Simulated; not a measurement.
## Run report: BSiHSF₂, molecular dynamics (part 1 of 5)

System: BSiHSF₂.
Method: RKS PBE0/def2-SVP.

It belongs to a series of runs on one base structure; here: dynamics from the highest image of the converged band. Figures and captions count atoms from 1; the log counts them from 0 in places.

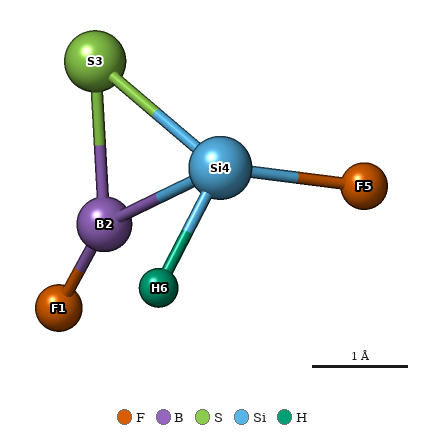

**Figure 1.** The starting structure (ball-and-stick view, seen at a tilt; atoms are numbered from 1 in the order of the input). Bond lengths as drawn: B–F 1.31 Å, B–S 1.74 Å, B–Si 2.12 Å, F–Si 1.64 Å, H–Si 1.49 Å and S–Si 2.19 Å.

### Key numbers

```json
{"quantity": "outcome", "value": "finished"}
{"quantity": "mean temperature over the second half", "value": "1753 K"}
{"quantity": "trajectory", "value": "200 steps, 100 fs"}
{"quantity": "ensemble", "value": "nve"}
{"quantity": "temperature in the input", "value": "100.0 K"}
{"quantity": "time step", "value": "0.5 fs"}
{"quantity": "potential energy (last step)", "value": "−24818.0844 eV"}
{"quantity": "mean-field energy (last step)", "value": "−24818.0844 eV"}
{"quantity": "largest force (length of the vector) (last step)", "value": "8.011 eV/Å"}
{"quantity": "hardware", "value": "2 threads of Arm Neoverse V2, 24 GiB of memory available, shared host"}
{"quantity": "wall time", "value": "4.3 min (CPU time 8.4 min)"}
{"quantity": "peak memory", "value": "0.16 GiB"}
```

So short a trajectory is not equilibrated.

### Input
```yaml
crystal:
  periodic: [false, false, false]
  atoms:
    - { symbol: F, position_ang: [0.368395, -2.12362, 0.438667] }
    - { symbol: B, position_ang: [-0.14757, -0.965549, 0.120397] }
    - { symbol: S, position_ang: [-1.598179, -0.34875, -0.61641] }
    - { symbol: Si, position_ang: [-0.089607, 1.144266, -0.058262] }
    - { symbol: F, position_ang: [1.041042, 1.379512, -1.218664] }
    - { symbol: H, position_ang: [0.468018, 0.849943, 1.288071] }
basis:
  gaussian: { orbitals: def2-SVP }
hamiltonian:
  xc: pbe0
md:
  timestep: 0.5
  n_steps: 200
  ensemble: nve
  temperature: 100.0
  initial_velocities: maxwell_boltzmann
  seed: 6855
```

Run as:
```bash
dft run input.yaml --threads 2 --pin off --max-ram 3072MiB --backend cpu --events-out ev --progress --plain --runs-dir out
```

### Log
```
Engine: dft, aarch64-unknown-linux-gnu
Functional definition: PBE0
  parameter a = 0.25
  parameter kappa = 0.804
  parameter beta = 0.06672455060314922
  exchange = (1 - a)*pbe_x(kappa = kappa, mu = beta*pi^2/3) + a*exact_x
  correlation = pbe_c(beta = beta)
838 factors; integrals over basis functions are off by at most 3.8e-4 eV
mean field evaluation 1: about -24814.5234 eV, gradient 3.6e1 eV
mean field evaluation 2: about -24810.3176 eV, gradient 5.9e1 eV
mean field evaluation 4: about -24816.8853 eV, gradient 2.4e0 eV
mean field evaluation 8: about -24816.9400 eV, gradient 1.5e-1 eV
mean field evaluation 16: about -24816.9400 eV, gradient 1.5e-5 eV
mean field -24816.94003075 eV, -912.0057246040 hartree, gradient 1.4e-5 eV, S^2 0.000000; 0 other end points of the search recorded, 0 dependent functions left out
the calculation of the forces begins
reference -24816.94005232 eV, -912.0057253966 hartree; 27, 27 occupied and 56, 56 virtual orbitals, 838 factors
md step     0: t =     0.00 fs  T =   100.0 K  F+E_penalty+E_count = -24816.94003075 eV  E_kin = 0.051704 eV  conserved = -24816.88832675 eV  (29 SCF iters)
these checks for a lower state are left out or cut short: starts, cluster_reference, orbital_swaps, neighbouring_geometries, increment
838 factors; integrals over basis functions are off by at most 3.8e-4 eV
mean field -24816.93924813 eV, -912.0056958434 hartree, gradient 1.9e-5 eV, S^2 0.000000; 0 other end points of the search recorded, 0 dependent functions left out
the calculation of the forces begins
reference -24816.93926971 eV, -912.0056966362 hartree; 27, 27 occupied and 56, 56 virtual orbitals, 838 factors
md step     1: t =     0.50 fs  T =    98.5 K  F+E_penalty+E_count = -24816.93924813 eV  E_kin = 0.050933 eV  conserved = -24816.88831501 eV  (25 SCF iters)
[... from here on the SCF iterations and repeated set-up lines of each step are left out, up to the last step ...]
md step     2: t =     1.00 fs  T =    94.3 K  F+E_penalty+E_count = -24816.93704289 eV  E_kin = 0.048752 eV  conserved = -24816.88829085 eV  (26 SCF iters)
md step     3: t =     1.50 fs  T =    88.0 K  F+E_penalty+E_count = -24816.93378212 eV  E_kin = 0.045522 eV  conserved = -24816.88825981 eV  (26 SCF iters)
md step     4: t =     2.00 fs  T =    80.7 K  F+E_penalty+E_count = -24816.92995637 eV  E_kin = 0.041731 eV  conserved = -24816.88822581 eV  (26 SCF iters)
md step     5: t =     2.50 fs  T =    73.3 K  F+E_penalty+E_count = -24816.92609956 eV  E_kin = 0.037905 eV  conserved = -24816.88819444 eV  (25 SCF iters)
md step     6: t =     3.00 fs  T =    66.8 K  F+E_penalty+E_count = -24816.92270691 eV  E_kin = 0.034537 eV  conserved = -24816.88816974 eV  (25 SCF iters)
md step     7: t =     3.50 fs  T =    61.9 K  F+E_penalty+E_count = -24816.92016997 eV  E_kin = 0.032015 eV  conserved = -24816.88815460 eV  (24 SCF iters)
md step     8: t =     4.00 fs  T =    59.1 K  F+E_penalty+E_count = -24816.91872930 eV  E_kin = 0.030579 eV  conserved = -24816.88815065 eV  (25 SCF iters)
md step     9: t =     4.50 fs  T =    58.6 K  F+E_penalty+E_count = -24816.91844767 eV  E_kin = 0.030289 eV  conserved = -24816.88815822 eV  (26 SCF iters)
md step    10: t =     5.00 fs  T =    60.0 K  F+E_penalty+E_count = -24816.91920466 eV  E_kin = 0.031028 eV  conserved = -24816.88817633 eV  (26 SCF iters)
md step    11: t =     5.50 fs  T =    62.9 K  F+E_penalty+E_count = -24816.92071280 eV  E_kin = 0.032510 eV  conserved = -24816.88820272 eV  (25 SCF iters)
md step    12: t =     6.00 fs  T =    66.4 K  F+E_penalty+E_count = -24816.92255504 eV  E_kin = 0.034321 eV  conserved = -24816.88823387 eV  (27 SCF iters)
md step    13: t =     6.50 fs  T =    69.6 K  F+E_penalty+E_count = -24816.92424165 eV  E_kin = 0.035977 eV  conserved = -24816.88826453 eV  (26 SCF iters)
md step    14: t =     7.00 fs  T =    71.6 K  F+E_penalty+E_count = -24816.92528705 eV  E_kin = 0.036996 eV  conserved = -24816.88829068 eV  (26 SCF iters)
md step    15: t =     7.50 fs  T =    71.5 K  F+E_penalty+E_count = -24816.92528988 eV  E_kin = 0.036983 eV  conserved = -24816.88830641 eV  (25 SCF iters)
md step    16: t =     8.00 fs  T =    69.1 K  F+E_penalty+E_count = -24816.92401761 eV  E_kin = 0.035710 eV  conserved = -24816.88830791 eV  (25 SCF iters)
md step    17: t =     8.50 fs  T =    64.2 K  F+E_penalty+E_count = -24816.92146819 eV  E_kin = 0.033175 eV  conserved = -24816.88829276 eV  (25 SCF iters)
md step    18: t =     9.00 fs  T =    57.3 K  F+E_penalty+E_count = -24816.91789848 eV  E_kin = 0.029636 eV  conserved = -24816.88826248 eV  (26 SCF iters)
md step    19: t =     9.50 fs  T =    49.5 K  F+E_penalty+E_count = -24816.91379909 eV  E_kin = 0.025577 eV  conserved = -24816.88822230 eV  (26 SCF iters)
md step    20: t =    10.00 fs  T =    41.8 K  F+E_penalty+E_count = -24816.90981217 eV  E_kin = 0.021632 eV  conserved = -24816.88818030 eV  (26 SCF iters)
md step    21: t =    10.50 fs  T =    35.7 K  F+E_penalty+E_count = -24816.90660330 eV  E_kin = 0.018457 eV  conserved = -24816.88814597 eV  (26 SCF iters)
md step    22: t =    11.00 fs  T =    32.1 K  F+E_penalty+E_count = -24816.90471378 eV  E_kin = 0.016586 eV  conserved = -24816.88812758 eV  (29 SCF iters)
md step    23: t =    11.50 fs  T =    31.5 K  F+E_penalty+E_count = -24816.90443291 eV  E_kin = 0.016303 eV  conserved = -24816.88812967 eV  (26 SCF iters)
md step    24: t =    12.00 fs  T =    34.0 K  F+E_penalty+E_count = -24816.90572792 eV  E_kin = 0.017576 eV  conserved = -24816.88815160 eV  (26 SCF iters)
md step    25: t =    12.50 fs  T =    38.8 K  F+E_penalty+E_count = -24816.90825365 eV  E_kin = 0.020066 eV  conserved = -24816.88818785 eV  (26 SCF iters)
md step    26: t =    13.00 fs  T =    44.9 K  F+E_penalty+E_count = -24816.91143872 eV  E_kin = 0.023209 eV  conserved = -24816.88822956 eV  (26 SCF iters)
md step    27: t =    13.50 fs  T =    51.0 K  F+E_penalty+E_count = -24816.91462238 eV  E_kin = 0.026355 eV  conserved = -24816.88826725 eV  (26 SCF iters)
md step    28: t =    14.00 fs  T =    55.9 K  F+E_penalty+E_count = -24816.91720226 eV  E_kin = 0.028909 eV  conserved = -24816.88829336 eV  (28 SCF iters)
md step    29: t =    14.50 fs  T =    58.9 K  F+E_penalty+E_count = -24816.91875513 eV  E_kin = 0.030452 eV  conserved = -24816.88830340 eV  (27 SCF iters)
md step    30: t =    15.00 fs  T =    59.6 K  F+E_penalty+E_count = -24816.91910720 eV  E_kin = 0.030811 eV  conserved = -24816.88829662 eV  (28 SCF iters)
md step    31: t =    15.50 fs  T =    58.2 K  F+E_penalty+E_count = -24816.91834709 eV  E_kin = 0.030071 eV  conserved = -24816.88827604 eV  (26 SCF iters)
md step    32: t =    16.00 fs  T =    55.2 K  F+E_penalty+E_count = -24816.91678724 eV  E_kin = 0.028541 eV  conserved = -24816.88824598 eV  (27 SCF iters)
md step    33: t =    16.50 fs  T =    51.6 K  F+E_penalty+E_count = -24816.91489530 eV  E_kin = 0.026683 eV  conserved = -24816.88821247 eV  (27 SCF iters)
md step    34: t =    17.00 fs  T =    48.4 K  F+E_penalty+E_count = -24816.91320646 eV  E_kin = 0.025027 eV  conserved = -24816.88817941 eV  (26 SCF iters)
md step    35: t =    17.50 fs  T =    46.6 K  F+E_penalty+E_count = -24816.91224359 eV  E_kin = 0.024092 eV  conserved = -24816.88815202 eV  (26 SCF iters)
md step    36: t =    18.00 fs  T =    47.0 K  F+E_penalty+E_count = -24816.91244210 eV  E_kin = 0.024309 eV  conserved = -24816.88813354 eV  (26 SCF iters)
md step    37: t =    18.50 fs  T =    50.2 K  F+E_penalty+E_count = -24816.91409694 eV  E_kin = 0.025971 eV  conserved = -24816.88812592 eV  (27 SCF iters)
md step    38: t =    19.00 fs  T =    56.5 K  F+E_penalty+E_count = -24816.91732996 eV  E_kin = 0.029200 eV  conserved = -24816.88812978 eV  (27 SCF iters)
md step    39: t =    19.50 fs  T =    65.6 K  F+E_penalty+E_count = -24816.92207981 eV  E_kin = 0.033936 eV  conserved = -24816.88814430 eV  (26 SCF iters)
md step    40: t =    20.00 fs  T =    77.3 K  F+E_penalty+E_count = -24816.92811480 eV  E_kin = 0.039947 eV  conserved = -24816.88816730 eV  (27 SCF iters)
md step    41: t =    20.50 fs  T =    90.7 K  F+E_penalty+E_count = -24816.93506860 eV  E_kin = 0.046873 eV  conserved = -24816.88819525 eV  (26 SCF iters)
md step    42: t =    21.00 fs  T =   105.0 K  F+E_penalty+E_count = -24816.94249711 eV  E_kin = 0.054274 eV  conserved = -24816.88822268 eV  (26 SCF iters)
md step    43: t =    21.50 fs  T =   119.4 K  F+E_penalty+E_count = -24816.94995826 eV  E_kin = 0.061713 eV  conserved = -24816.88824558 eV  (25 SCF iters)
md step    44: t =    22.00 fs  T =   133.1 K  F+E_penalty+E_count = -24816.95709610 eV  E_kin = 0.068839 eV  conserved = -24816.88825705 eV  (28 SCF iters)
md step    45: t =    22.50 fs  T =   146.0 K  F+E_penalty+E_count = -24816.96373522 eV  E_kin = 0.075483 eV  conserved = -24816.88825255 eV  (27 SCF iters)
md step    46: t =    23.00 fs  T =   158.1 K  F+E_penalty+E_count = -24816.96995368 eV  E_kin = 0.081724 eV  conserved = -24816.88822942 eV  (27 SCF iters)
md step    47: t =    23.50 fs  T =   170.1 K  F+E_penalty+E_count = -24816.97612209 eV  E_kin = 0.087934 eV  conserved = -24816.88818803 eV  (26 SCF iters)
md step    48: t =    24.00 fs  T =   183.3 K  F+E_penalty+E_count = -24816.98289014 eV  E_kin = 0.094757 eV  conserved = -24816.88813350 eV  (26 SCF iters)
md step    49: t =    24.50 fs  T =   199.3 K  F+E_penalty+E_count = -24816.99110813 eV  E_kin = 0.103034 eV  conserved = -24816.88807442 eV  (26 SCF iters)
md step    50: t =    25.00 fs  T =   219.9 K  F+E_penalty+E_count = -24817.00169404 eV  E_kin = 0.113673 eV  conserved = -24816.88802144 eV  (26 SCF iters)
md step    51: t =    25.50 fs  T =   246.6 K  F+E_penalty+E_count = -24817.01547161 eV  E_kin = 0.127487 eV  conserved = -24816.88798449 eV  (26 SCF iters)
md step    52: t =    26.00 fs  T =   280.5 K  F+E_penalty+E_count = -24817.03302155 eV  E_kin = 0.145052 eV  conserved = -24816.88796973 eV  (26 SCF iters)
md step    53: t =    26.50 fs  T =   322.2 K  F+E_penalty+E_count = -24817.05459058 eV  E_kin = 0.166613 eV  conserved = -24816.88797786 eV  (26 SCF iters)
md step    54: t =    27.00 fs  T =   371.5 K  F+E_penalty+E_count = -24817.08008617 eV  E_kin = 0.192082 eV  conserved = -24816.88800394 eV  (33 SCF iters)
md step    55: t =    27.50 fs  T =   427.7 K  F+E_penalty+E_count = -24817.10915888 eV  E_kin = 0.221120 eV  conserved = -24816.88803862 eV  (33 SCF iters)
md step    56: t =    28.00 fs  T =   489.9 K  F+E_penalty+E_count = -24817.14134739 eV  E_kin = 0.253276 eV  conserved = -24816.88807187 eV  (33 SCF iters)
md step    57: t =    28.50 fs  T =   557.3 K  F+E_penalty+E_count = -24817.17623919 eV  E_kin = 0.288145 eV  conserved = -24816.88809447 eV  (33 SCF iters)
md step    58: t =    29.00 fs  T =   629.6 K  F+E_penalty+E_count = -24817.21360805 eV  E_kin = 0.325506 eV  conserved = -24816.88810202 eV  (33 SCF iters)
md step    59: t =    29.50 fs  T =   706.7 K  F+E_penalty+E_count = -24817.25349012 eV  E_kin = 0.365396 eV  conserved = -24816.88809409 eV  (32 SCF iters)
md step    60: t =    30.00 fs  T =   789.3 K  F+E_penalty+E_count = -24817.29619213 eV  E_kin = 0.408118 eV  conserved = -24816.88807411 eV  (31 SCF iters)
md step    61: t =    30.50 fs  T =   878.4 K  F+E_penalty+E_count = -24817.34223823 eV  E_kin = 0.454188 eV  conserved = -24816.88804973 eV  (31 SCF iters)
md step    62: t =    31.00 fs  T =   975.2 K  F+E_penalty+E_count = -24817.39226780 eV  E_kin = 0.504241 eV  conserved = -24816.88802635 eV  (31 SCF iters)
md step    63: t =    31.50 fs  T =  1081.0 K  F+E_penalty+E_count = -24817.44692444 eV  E_kin = 0.558912 eV  conserved = -24816.88801216 eV  (31 SCF iters)
md step    64: t =    32.00 fs  T =  1196.7 K  F+E_penalty+E_count = -24817.50673513 eV  E_kin = 0.618721 eV  conserved = -24816.88801406 eV  (28 SCF iters)
md step    65: t =    32.50 fs  T =  1322.9 K  F+E_penalty+E_count = -24817.57200603 eV  E_kin = 0.683969 eV  conserved = -24816.88803658 eV  (32 SCF iters)
md step    66: t =    33.00 fs  T =  1459.6 K  F+E_penalty+E_count = -24817.64274346 eV  E_kin = 0.754660 eV  conserved = -24816.88808332 eV  (32 SCF iters)
md step    67: t =    33.50 fs  T =  1606.2 K  F+E_penalty+E_count = -24817.71860063 eV  E_kin = 0.830446 eV  conserved = -24816.88815450 eV  (32 SCF iters)
md step    68: t =    34.00 fs  T =  1761.2 K  F+E_penalty+E_count = -24817.79886115 eV  E_kin = 0.910613 eV  conserved = -24816.88824849 eV  (32 SCF iters)
md step    69: t =    34.50 fs  T =  1922.7 K  F+E_penalty+E_count = -24817.88245415 eV  E_kin = 0.994091 eV  conserved = -24816.88836285 eV  (32 SCF iters)
md step    70: t =    35.00 fs  T =  2087.9 K  F+E_penalty+E_count = -24817.96799675 eV  E_kin = 1.079505 eV  conserved = -24816.88849176 eV  (32 SCF iters)
md step    71: t =    35.50 fs  T =  2253.7 K  F+E_penalty+E_count = -24818.05386860 eV  E_kin = 1.165240 eV  conserved = -24816.88862859 eV  (31 SCF iters)
md step    72: t =    36.00 fs  T =  2416.7 K  F+E_penalty+E_count = -24818.13830162 eV  E_kin = 1.249533 eV  conserved = -24816.88876823 eV  (31 SCF iters)
md step    73: t =    36.50 fs  T =  2573.4 K  F+E_penalty+E_count = -24818.21946714 eV  E_kin = 1.330563 eV  conserved = -24816.88890459 eV  (31 SCF iters)
md step    74: t =    37.00 fs  T =  2720.4 K  F+E_penalty+E_count = -24818.29556490 eV  E_kin = 1.406533 eV  conserved = -24816.88903207 eV  (31 SCF iters)
md step    75: t =    37.50 fs  T =  2854.2 K  F+E_penalty+E_count = -24818.36490525 eV  E_kin = 1.475758 eV  conserved = -24816.88914732 eV  (31 SCF iters)
md step    76: t =    38.00 fs  T =  2972.2 K  F+E_penalty+E_count = -24818.42597327 eV  E_kin = 1.536727 eV  conserved = -24816.88924676 eV  (31 SCF iters)
md step    77: t =    38.50 fs  T =  3071.6 K  F+E_penalty+E_count = -24818.47748555 eV  E_kin = 1.588158 eV  conserved = -24816.88932762 eV  (31 SCF iters)
md step    78: t =    39.00 fs  T =  3150.7 K  F+E_penalty+E_count = -24818.51843447 eV  E_kin = 1.629046 eV  conserved = -24816.88938843 eV  (31 SCF iters)
md step    79: t =    39.50 fs  T =  3208.0 K  F+E_penalty+E_count = -24818.54811604 eV  E_kin = 1.658688 eV  conserved = -24816.88942786 eV  (31 SCF iters)
md step    80: t =    40.00 fs  T =  3242.9 K  F+E_penalty+E_count = -24818.56615000 eV  E_kin = 1.676704 eV  conserved = -24816.88944557 eV  (31 SCF iters)
md step    81: t =    40.50 fs  T =  3255.2 K  F+E_penalty+E_count = -24818.57248475 eV  E_kin = 1.683043 eV  conserved = -24816.88944200 eV  (31 SCF iters)
md step    82: t =    41.00 fs  T =  3245.3 K  F+E_penalty+E_count = -24818.56738685 eV  E_kin = 1.677969 eV  conserved = -24816.88941809 eV  (27 SCF iters)
md step    83: t =    41.50 fs  T =  3214.5 K  F+E_penalty+E_count = -24818.55141787 eV  E_kin = 1.662041 eV  conserved = -24816.88937646 eV  (31 SCF iters)
md step    84: t =    42.00 fs  T =  3164.3 K  F+E_penalty+E_count = -24818.52539376 eV  E_kin = 1.636074 eV  conserved = -24816.88931955 eV  (31 SCF iters)
md step    85: t =    42.50 fs  T =  3096.6 K  F+E_penalty+E_count = -24818.49033665 eV  E_kin = 1.601085 eV  conserved = -24816.88925152 eV  (31 SCF iters)
md step    86: t =    43.00 fs  T =  3013.8 K  F+E_penalty+E_count = -24818.44741220 eV  E_kin = 1.558236 eV  conserved = -24816.88917621 eV  (32 SCF iters)
md step    87: t =    43.50 fs  T =  2918.1 K  F+E_penalty+E_count = -24818.39786637 eV  E_kin = 1.508769 eV  conserved = -24816.88909716 eV  (32 SCF iters)
md step    88: t =    44.00 fs  T =  2812.1 K  F+E_penalty+E_count = -24818.34296571 eV  E_kin = 1.453947 eV  conserved = -24816.88901821 eV  (32 SCF iters)
md step    89: t =    44.50 fs  T =  2698.0 K  F+E_penalty+E_count = -24818.28394148 eV  E_kin = 1.395000 eV  conserved = -24816.88894195 eV  (32 SCF iters)
md step    90: t =    45.00 fs  T =  2578.3 K  F+E_penalty+E_count = -24818.22195003 eV  E_kin = 1.333080 eV  conserved = -24816.88886996 eV  (32 SCF iters)
md step    91: t =    45.50 fs  T =  2454.8 K  F+E_penalty+E_count = -24818.15804948 eV  E_kin = 1.269246 eV  conserved = -24816.88880302 eV  (32 SCF iters)
md step    92: t =    46.00 fs  T =  2329.5 K  F+E_penalty+E_count = -24818.09319301 eV  E_kin = 1.204453 eV  conserved = -24816.88874035 eV  (32 SCF iters)
md step    93: t =    46.50 fs  T =  2204.0 K  F+E_penalty+E_count = -24818.02824149 eV  E_kin = 1.139561 eV  conserved = -24816.88868058 eV  (32 SCF iters)
md step    94: t =    47.00 fs  T =  2079.8 K  F+E_penalty+E_count = -24817.96398712 eV  E_kin = 1.075365 eV  conserved = -24816.88862212 eV  (32 SCF iters)
md step    95: t =    47.50 fs  T =  1958.5 K  F+E_penalty+E_count = -24817.90118174 eV  E_kin = 1.012619 eV  conserved = -24816.88856320 eV  (32 SCF iters)
md step    96: t =    48.00 fs  T =  1841.4 K  F+E_penalty+E_count = -24817.84056684 eV  E_kin = 0.952064 eV  conserved = -24816.88850237 eV  (33 SCF iters)
md step    97: t =    48.50 fs  T =  1730.0 K  F+E_penalty+E_count = -24817.78289836 eV  E_kin = 0.894459 eV  conserved = -24816.88843932 eV  (34 SCF iters)
md step    98: t =    49.00 fs  T =  1625.8 K  F+E_penalty+E_count = -24817.72895675 eV  E_kin = 0.840582 eV  conserved = -24816.88837438 eV  (33 SCF iters)
md step    99: t =    49.50 fs  T =  1530.3 K  F+E_penalty+E_count = -24817.67954341 eV  E_kin = 0.791234 eV  conserved = -24816.88830928 eV  (27 SCF iters)
md step   100: t =    50.00 fs  T =  1445.2 K  F+E_penalty+E_count = -24817.63546299 eV  E_kin = 0.747217 eV  conserved = -24816.88824637 eV  (33 SCF iters)
md step   101: t =    50.50 fs  T =  1371.9 K  F+E_penalty+E_count = -24817.59749478 eV  E_kin = 0.709307 eV  conserved = -24816.88818790 eV  (33 SCF iters)
md step   102: t =    51.00 fs  T =  1311.7 K  F+E_penalty+E_count = -24817.56635980 eV  E_kin = 0.678223 eV  conserved = -24816.88813672 eV  (33 SCF iters)
md step   103: t =    51.50 fs  T =  1266.0 K  F+E_penalty+E_count = -24817.54268484 eV  E_kin = 0.654590 eV  conserved = -24816.88809467 eV  (33 SCF iters)
md step   104: t =    52.00 fs  T =  1235.7 K  F+E_penalty+E_count = -24817.52697168 eV  E_kin = 0.638906 eV  conserved = -24816.88806574 eV  (32 SCF iters)
md step   105: t =    52.50 fs  T =  1221.4 K  F+E_penalty+E_count = -24817.51955511 eV  E_kin = 0.631503 eV  conserved = -24816.88805234 eV  (32 SCF iters)
md step   106: t =    53.00 fs  T =  1223.3 K  F+E_penalty+E_count = -24817.52055733 eV  E_kin = 0.632499 eV  conserved = -24816.88805874 eV  (32 SCF iters)
md step   107: t =    53.50 fs  T =  1241.2 K  F+E_penalty+E_count = -24817.52982393 eV  E_kin = 0.641735 eV  conserved = -24816.88808932 eV  (32 SCF iters)
md step   108: t =    54.00 fs  T =  1274.0 K  F+E_penalty+E_count = -24817.54685217 eV  E_kin = 0.658703 eV  conserved = -24816.88814868 eV  (32 SCF iters)
md step   109: t =    54.50 fs  T =  1320.0 K  F+E_penalty+E_count = -24817.57072203 eV  E_kin = 0.682483 eV  conserved = -24816.88823887 eV  (32 SCF iters)
```
